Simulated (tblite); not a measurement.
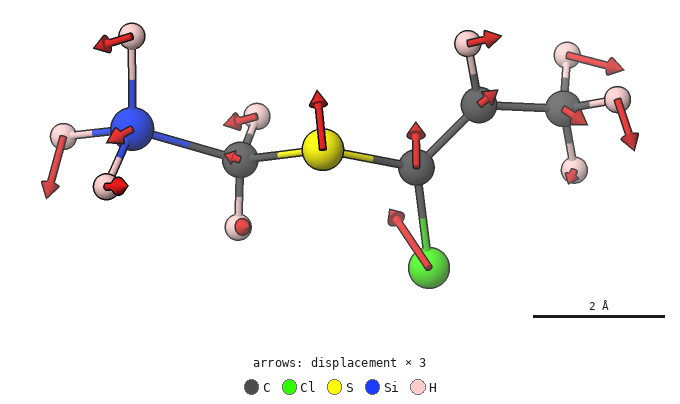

A relaxation of C₄H₉ClSSi. The starting structure is drawn; red arrows show the displacements, magnified 3 times. The two geometries are superimposed by the best rigid fit.

A ball-and-stick model, seen at a tilt.

Method: GFN2-xTB geometry optimisation, gas phase in tblite 0.8.0. 

> What did the optimiser do to the structure, and how much energy did it gain?

The Cl atom moves most after the best rigid fit: 0.48 Å. By element the largest moves are Cl 0.48 Å, H 0.35 Å, S 0.33 Å, C 0.27 Å, Si 0.16 Å. Among the contacts that change: C–Si 1.858 → 1.907 Å, C–S 1.727 → 1.770 Å, H–Si 1.491 → 1.464 Å, C–C 1.352 → 1.328 Å. Bond angles that change, for instance: H–Si–H 107.4° → 111.2°, C–Si–H 109.7° → 106.4°, C–Si–H 111.9° → 108.7°. Over 105 geometry steps the energy falls by 0.152 eV. Cost: 0.86 s on 1 thread of Arm Neoverse V1 (shared host).
